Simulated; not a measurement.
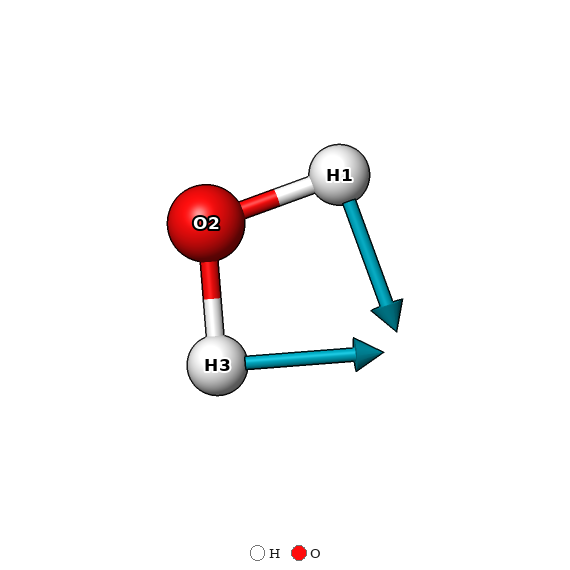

The arrows show one normal mode. Harmonic vibrations computed with RKS PBE0-D4/def2-TZVP at a stationary point of the same level.

Question: Describe the motion.

Answer: Mostly H–O–H bending.

Question: At what wavenumber does it lie?

Answer: 1623 cm⁻¹; it is mode 1 of 3 counted from the lowest.

A run of the PBE0-D4/def2-TZVP vibrational analysis behind this (3 atoms in its input) needed 1.1 s of wall time on 4 threads of Arm Neoverse V1. The host was shared, and the program was a development build.
